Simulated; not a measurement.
# Lattice dynamics of TePtS monolayer, Janus, part 2 of 2

Aim: the vibrations of TePtS monolayer, Janus, their spectra, and whether the structure is stable.

DFT LDA, scalar-relativistic, plane waves, PAW.

So far. Step 4 (Tight relaxation): The largest force component left is 0.35 meV/Å, within the tolerances set. Step 5 (Modes at Γ): Before it was imposed, the acoustic sum rule was missed by 2.6e-5 eV/Å² and the charge sum rule by 0.0013 e. Small misses are needed for a sound result but don't prove that mesh and cutoff are converged. The lowest optical mode is real, 177 cm⁻¹.

### Step 6. Response at finite wavevector

Stability and thermal properties need the whole zone. Linear response on a 6×6×1 q mesh gives force constants as far as a supercell of that size would, and the tensors from the zone-centre run are typed in so that the long-range dipole term is interpolated apart.

Input file input.yaml:

```yaml
crystal:
  lattice:
    - [3.7317378042, 0.0, 0.0]
    - [-1.8658689021, 3.2317797387, 0.0]
    - [0.0, 0.0, 30.0]
  atoms:
    - { symbol: Pt, position: [0.0, 0.0, 0.3351372719] }
    - { symbol: S, position: [0.3333333333, 0.6666666667, 0.3740083472] }
    - { symbol: Te, position: [0.6666666667, 0.3333333333, 0.2875210475] }
  periodic: [true, true, false]
kpoints:
  mp_grid: { grid: [12, 12, 1] }
hamiltonian:
  xc: lda
scf:
  occupations: { method: fixed }
output:
  eigenvalues: true
phonons:
  method: dfpt
  qmesh: [6, 6, 1]
  temperatures: { t_max: 1000, t_step: 50 }
  qpath:
    path:
      - [0.0, 0.0, 0.0]
      - [0.5, 0.0, 0.0]
      - [0.33333333, 0.33333333, 0.0]
      - [0.0, 0.0, 0.0]
    npoints: 10
  isolated: true
  non_analytic_term:
    high_frequency_dielectric_tensor: [[4.9, 0.0, 0.0], [0.0, 4.9, 0.0], [0.0, 0.0, 1.1659]]
    born_effective_charges:
      - { species: Pt, tensor: [[2.0697, 0.0, 0.0], [0.0, 2.0697, 0.0], [0.0, 0.0, -0.0368]] }
      - { species: S, tensor: [[-2.0157, 0.0, 0.0], [0.0, -2.0157, 0.0], [0.0, 0.0, 0.0052]] }
      - { species: Te, tensor: [[-0.054, 0.0, 0.0], [0.0, -0.054, 0.0], [0.0, 0.0, 0.0317]] }
    source: "zone-centre run at this cell"
```

Started as:

```
> dft run input.yaml --threads 8 --pin off --max-ram 14336MiB --backend cpu --events-out ev --progress --plain --runs-dir out
```

Numbers of over 12 decimals in the logs are rounded to 6 here.

The log of the run:

```text
Warning: phonons: the dynamical matrix that this run interpolates holds no multipole term above the dipole-dipole one, and a site of this crystal is no centre of inversion, so its interpolated transverse optical and acoustic branches and sound speeds can stay off near Gamma, and the density of states and the thermodynamics with them. What a run solves at a wave vector of phonons.qpoints, Gamma apart, where the deck admits one, is free of this, and under fd what a larger phonons.supercell samples
[...]
Crystal: 3 atoms, lattice volume = 361.805 Å³
Basis set: ecut = 420 eV, 7109 PW (Γ), exchange–correlation on 50×50×432 points (8 copies of the dense FFT grid, shifted against one another)
Bands: 24, of which v1, the nominal top of the filled ones, is band 20 counted from 1 (19 counted from 0)
Symmetry: 6 space group operations
k-points: 19 of 144 (time reversal used)
[...]
SCF iter   1: F=—  HF=-19942.424278 eV  |F-HF|=—  |Δ(HF+E_count)|=         —  Δρ=2.91e-3  dr2=5.86e-2  ethr=1.77e-3  ⟨swp⟩=8.3  Hψ=2741  notcnv=0  defer=37
[...]
SCF iter  13: F=-19942.416112 eV  HF=-19942.416112 eV  |F-HF|=6.55e-11  |Δ(HF+E_count)|=  3.64e-11  Δρ=1.71e-8  dr2=4.57e-12  ethr=1.00e-12  ⟨swp⟩=23.3  Hψ=4488  notcnv=0
SCF 1 converged in 13 iterations: F = -19942.416112 eV  dr2 = 4.57e-12
[...]
NSCF: frozen V_eff on 19 k-points
[...]
DFPT response loops at q = (0, 0, 0) (fractional): preconditioner auto → none (the input reference at scf.mixing.eps_inf says where Resta's filter doesn't serve); β = 0.50; Broyden in place of MSR1
[...]
SCF converged after 13 iterations
Free energy (F): -19942.416112 eV
[...]
Internal energy: -19942.416112 eV  (E = F + TS)
E sigma→0 (E₀):  -19942.416112 eV
Fermi energy:    -5.710464 eV
[...]
--- Band table (eV; the first three rows and the last of 19) ---
  k-point 0: bands = [... 16 lower, -7.5130, -6.2166, -5.7563, -5.7563, -2.6725 (-2.6725°), -2.6725 (-2.6725°), -1.7945, -0.6717]
  k-point 1: bands = [... 16 lower, -7.5922, -6.3203, -5.7747, -5.7682, -3.2556, -2.8224, -1.5783, -0.4482]
  k-point 2: bands = [... 16 lower, -7.9100, -6.4605, -5.9038, -5.7290, -4.2100, -3.0867, -1.1285, -0.1365]
  k-point 18: bands = [... 16 lower, -8.9734, -7.9411, -7.2168, -6.7576, -4.8575, -3.5340, -0.5318, 1.2703]
  ° read free of the cell's end (the report's vacuum.weakly_bound_levels)
--- Phonons (Γ-DFPT): 6 representative perturbations + reference (Σ response iterations 29) ---
  ASR residual: 5.186e-5 → 0.000e0 eV/Å²; symmetrization residual: 3.139e-5 eV/Å²
  ASR residual per site (eV/Å²): 5.19e-5 4.51e-5 5.16e-5
  Γ frequencies (cm⁻¹): 0.00 0.00 0.00 176.95 176.95 187.91 263.57 263.57 301.12
--- Phonons (arbitrary-q DFPT): 7 irreducible q on the 6×6×1 mesh ---
  q = [0.0000, 0.0000, 0.0000] (star 1, of the zone-centre solve; hermiticity 3.86e-6, symmetrization 8.89e-12): -0.00 0.00 0.00 176.95 176.95 187.91 263.57 263.57 301.12
  q = [0.0000, 0.1667, 0.0000] (star 6, 9 solved perturbations on 78 of 144 k-point pairs; hermiticity 1.95e-6, symmetrization 3.09e-10): 17.46 39.08 61.93 179.41 181.90 189.51 258.66 274.53 295.19
[...]
q = [0.1667, 0.1667, 0.0000] (star 6, 6 solved perturbations in 666 linear systems a pass and spin channel, the states on 144 of 144 k-point pairs; hermiticity 1.80e-6, symmetrization 3.40e-10): 39.40 72.35 95.49 180.49 185.21 194.48 262.98 270.05 289.95
[...]
sum rule: each row above includes the acoustic sum rule's correction from the zone centre's row sums; it moved no ω² by more than (0.62 cm⁻¹)²
  mesh force constants: q→R imaginary residual 1.53e-18; ASR residual 5.186e-5 → 0.000e0 eV/Å²; symmetrization residual 2.132e-14 eV/Å²
  interpolated dispersion: 31 rows × 9 modes
  density of states and harmonic sums: on the 24×24×1 q-mesh, interpolated from the force constants of a 6×6×1 supercell (with the dipole–dipole term of supplied tensors)
  largest difference from the sums on the solved wave vectors: F 2.77e-2 eV, S 3.36e-5 and C_V 5.83e-6 eV/K
  zero-point energy: 0.099878 eV/cell   skipped modes (ω ≤ 0): 4, of them read as no rigid motion or as one in doubt: 1 (1.042e-2 modes/cell left out, lowest -1.99 cm⁻¹)   left out of the sums: 1.74e-3 of the cell's modes: C_V's classical limit lies that fraction below 3 k_B per atom; for a crystal, a wire or a layer, F and S can be off by more, and a phonons.interpolated_qmesh denser along its periods is the remedy for the sampling
```

Run time: 12 min. Hardware: 8 threads of Arm Neoverse V1, shared host; peak memory 3.1 GiB; 1.6 h of CPU time.

Numbers from this step:

* sum-rule residual before enforcement: 5.19e-5 eV/Å²
* lowest frequency on the path: -2.042 cm⁻¹
* highest frequency on the path or at a solved wavevector: 301.1 cm⁻¹
* mean frequency: 179.5 cm⁻¹
* lowest mode on the q mesh (acoustic modes at Γ apart): 17.46 cm⁻¹
* zero-point energy per atom: 33.29 meV
* heat capacity at 300 K: 23.16 J/(mol atoms K)
* vibrational entropy at 300 K: 33.84 J/(mol atoms K)
* edges of the widest gap between branches, on path and mesh: 199.1, 253.6 cm⁻¹

Frequencies (cm⁻¹) solved at each irreducible wavevector; negative means imaginary. Frequencies by wavevector, by row:

```tsv
q in reciprocal lattice units	star	mode 1	mode 2	mode 3	mode 4	mode 5	mode 6	mode 7	mode 8	mode 9
0 0 0	1	0	0	0	176.9	176.9	187.9	263.6	263.6	301.1
0 0.1667 0	6	17.5	39.1	61.9	179.4	181.9	189.5	258.7	274.5	295.2
0 0.3333 0	6	52.5	73.4	109.1	180.4	184.2	197.8	255.6	272.8	294.5
0 -0.5 0	3	72.1	87.2	126.5	178.5	187.4	199	253.6	265.9	297.1
0.1667 0.1667 0	6	39.4	72.3	95.5	180.5	185.2	194.5	263	270.1	289.9
0.1667 0.3333 0	12	64.9	98.6	119.8	180.8	187	197.8	260.5	266	289.6
0.3333 0.3333 0	2	70.1	115	120.5	179.6	192.7	195.6	263.3	265.1	284.8
```

Interpolated from a 6×6×1 q mesh, with the LO-TO term (at Γ the limit along the path; where Γ stands inside the path, tables give the limit on arrival). Phonon branches along the path, in cm⁻¹:

```tsv
point	branch 1	branch 2	branch 3	branch 4	branch 5	branch 6	branch 7	branch 8	branch 9
Γ	0	0	0	177	177	188	264	264	301
M	72	87	126	178	187	199	254	266	297
K	70	115	120	180	193	196	263	265	285
Γ	0	0	0	177	177	188	264	264	301
```

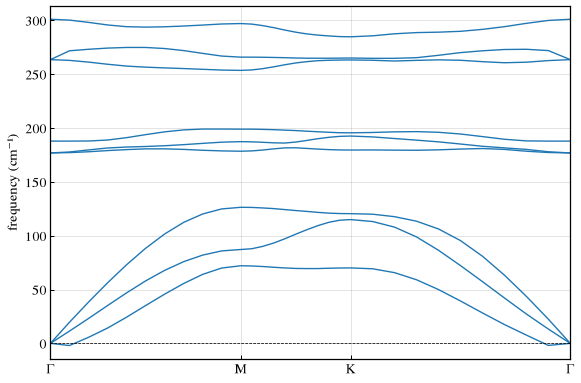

Phonon branches along the path.

The phonon density of states has structure finer than the step of the table below, so its rows give means over 20 cm⁻¹, whole bins alone (the curve runs from -2.5 to 302 cm⁻¹). Peaks (cm⁻¹: height): 67.5: 0.0658, 122.5: 0.0502, 182.5: 0.207, 197.5: 0.141, 262.5: 0.119, 292.5: 0.106.

Tetrahedra on a 24×24×1 mesh, mean over bins of 5 cm-1. Interpolated from a 6×6×1 q mesh. The phonon density of states by wavenumber; means over each step:

```tsv
wavenumber (cm⁻¹)	phonon density of states (1/cm⁻¹/cell)
20	0.0104
40	0.0175
60	0.0356
80	0.0274
100	0.0257
120	0.0294
140	5.3e-4
160	0
180	0.0975
200	0.0525
220	0
240	8.2e-4
260	0.0769
280	0.0398
```

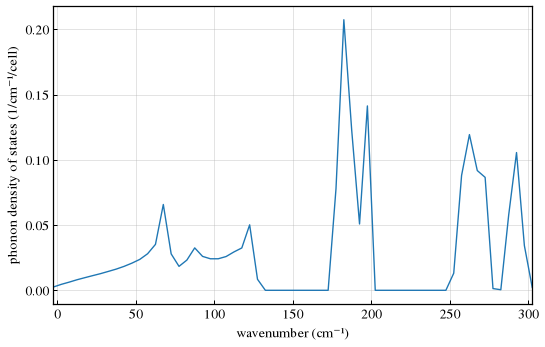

Phonon density of states, plotted against wavenumber.

The partial phonon density of states has structure finer than the step of the table below, so its rows give means over 20 cm⁻¹, whole bins alone (the curve runs from -12.9 to 320 cm⁻¹). Peaks (cm⁻¹: height): Pt 66.7: 0.0279, 181.9: 0.0914, 196.6: 0.0464, 259.4: 0.0111; S 263.6: 0.110, 292.9: 0.0846; Te 66.7: 0.0209, 121.2: 0.0314, 181.9: 0.0950, 196.6: 0.0646.

Phonopy on the run's constants, 17x17x1 mesh, Gaussian sigma 2.4 cm-1. Interpolated from a 6×6×1 q mesh. Partial phonon density of states against wavenumber; means over each step; values in 1/cm⁻¹/cell:

```tsv
wavenumber (cm⁻¹)	Pt	S	Te
0	0.00193	3.3e-4	0.00130
20	0.00559	9.6e-4	0.00398
40	0.00887	0.00146	0.00671
60	0.0187	0.00253	0.0142
80	0.0142	0.00150	0.0125
100	0.0110	8.3e-4	0.0133
120	0.00967	3.2e-4	0.0200
140	5.1e-5	4.0e-7	1.3e-4
160	4.7e-6	8.8e-7	8.2e-6
180	0.0469	0.00446	0.0486
200	0.0212	8.8e-4	0.0284
220	0	0	0
240	3.8e-5	2.9e-4	4.6e-6
260	0.00643	0.0726	5.1e-4
280	0.00275	0.0334	3.5e-4
300	0.00289	0.0308	3.1e-4
```

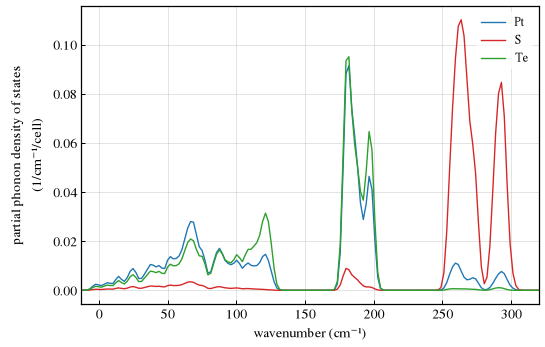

Partial phonon density of states against wavenumber.

Harmonic thermodynamic functions per atom, from the density of states. Interpolated from a 6×6×1 q mesh. Thermodynamic functions, by row:

```tsv
T (K)	F_vib (meV/atom)	S (J/mol-atom/K)	C_V (J/mol-atom/K)
0	33.29	0	0
100	27.98	12.07	14.71
200	8.51	24.79	21.27
300	-22.12	33.84	23.16
400	-60.85	40.61	23.89
500	-105.8	45.99	24.25
600	-155.9	50.43	24.44
700	-210.1	54.2	24.56
800	-268	57.49	24.64
900	-329.2	60.4	24.7
1000	-393.1	63	24.73
```

Symmetry leaves 7 wavevectors to solve. The lowest mode among them, the acoustic zeros apart, lies at q = (0, 0.167, 0) and is real, 17.5 cm⁻¹.

### Step 7. Another isotope, element S, natural mass 32.06 amu

An isotope changes the mass and not the force constants, so no new electronic calculation is needed; the shifts show which modes move this element.

The same force constants with the mass of S changed from 32.060 to 33.968 u (phonopy, no LO-TO term). Both lists are sorted by frequency; levels can cross, so a row need not hold one and the same mode. Modes under 3 cm⁻¹ are left out. Isotope shifts, by row:

```tsv
q	rank	natural mass (cm⁻¹)	changed mass (cm⁻¹)
0 0 0	4	176.9	176.4
0 0 0	5	176.9	176.4
0 0 0	6	187.9	187.7
0 0 0	7	263.6	257.5
0 0 0	8	263.6	257.5
0 0 0	9	301.1	293.6
0 0.1667 0	1	17.46	17.41
0 0.1667 0	2	39.08	38.98
0 0.1667 0	3	61.93	61.79
0 0.1667 0	4	179.4	179
0 0.1667 0	5	181.9	181.7
0 0.1667 0	6	189.5	189.3
0 0.1667 0	7	258.7	252.5
0 0.1667 0	8	274.5	267.8
0 0.1667 0	9	295.2	287.7
0 0.3333 0	1	52.45	52.33
0 0.3333 0	2	73.4	73.28
0 0.3333 0	3	109.1	109
0 0.3333 0	4	180.4	180
0 0.3333 0	5	184.2	184.1
0 0.3333 0	6	197.8	197.7
0 0.3333 0	7	255.6	249.2
0 0.3333 0	8	272.8	265.4
0 0.3333 0	9	294.5	286.9
0 -0.5 0	1	72.14	72.02
0 -0.5 0	2	87.2	87.13
0 -0.5 0	3	126.5	126.4
0 -0.5 0	4	178.5	177.9
0 -0.5 0	5	187.4	187.3
0 -0.5 0	6	199	198.9
0 -0.5 0	7	253.6	247.4
0 -0.5 0	8	265.9	258.5
0 -0.5 0	9	297.1	289.4
```

A mode of this element alone would shift by -2.85 %. The highest zone-centre frequency without the field goes from 301.1 to 293.6 cm⁻¹ (-2.5 %). The product of the frequency ratios over all optical modes at Γ is 0.924; the product rule, (m/m′)^(3k/2) (M′/M)^(3/2) with k = 1 such atoms and M the mass of the cell, gives 0.924.

### Step 8. Isotope substitution, element Te, natural mass 127.6 amu

The same for Te, from 127.60 to 129.91 u.

A mode of this element alone would shift by -0.89 %. The highest zone-centre frequency without the field goes from 301.1 to 301.1 cm⁻¹ (-0.0 %). The product of the frequency ratios over all optical modes at Γ is 0.983; the product rule, (m/m′)^(3k/2) (M′/M)^(3/2) with k = 1 such atoms and M the mass of the cell, gives 0.983.

### Step 9. Summary of results

| Item | Value |
| --- | --- |
| space group after relaxation (within 0.01 Å) | P3m1 |
| area per atom | 4.02 Å² |
| gap on the k-mesh | 0.853 eV |
| highest optical mode at the zone centre (no LO-TO term) | 301 cm⁻¹ |
| lowest optical zone-centre mode | 177 cm⁻¹ |
| largest Born charge (third of the trace) | 1.37 e |
| lowest mode on the q mesh (acoustic modes at Γ apart) | 17.5 cm⁻¹ |
| highest frequency on the path or at a solved wavevector | 301 cm⁻¹ |
| zero-point energy per atom | 33.3 meV |
| heat capacity at 300 K | 23.2 J/(mol atoms K) |
| vibrational entropy at 300 K | 33.8 J/(mol atoms K) |
| imaginary modes on the 6×6×1 q mesh | none |

The structure is a minimum as far as tested: no mode is imaginary at the 7 irreducible wavevectors of the 6×6×1 mesh, and the softest away from the acoustic zeros lies at 17 cm⁻¹. Without the field, the optical modes at Γ span 177 to 301 cm⁻¹. The highest mode in this list at Γ, 301.1 cm⁻¹, is mostly motion of S (88 % of the kinetic energy). The strongest infrared line is at 264 cm⁻¹. Averaged over orientations, the strongest Raman line at 532 nm and 300 K is at 301 cm⁻¹. The tensors are the static, non-resonant ones, while 532 nm light (2.33 eV) lies above the computed gap. On the path and the mesh, the widest gap between branches runs from 199 to 254 cm⁻¹. In a sheet or slab the interpolated bending branch near Γ is rough, since the rotational sum rule isn't imposed. Dielectric tensors refer to the cell with its vacuum. The program warns that the interpolation holds no quadrupole term, so branches close to Γ can be off in this crystal. Spin-orbit coupling is left out, which can matter for the heavy elements here. The starting cell was built on a prototype and not taken from a measurement. These are harmonic frequencies at zero temperature: anharmonic shifts, linewidths and thermal expansion are left out.

[Logs are printed without paths, hosts, clocks, repeated set-up lines and the standing remarks that a program may print on its own settings, such as how far it seeks lower states.]

[Hosts, paths, dates, database ids (printed as entryN), source tags and the programs' standing remarks are cut or masked in the printed files.]
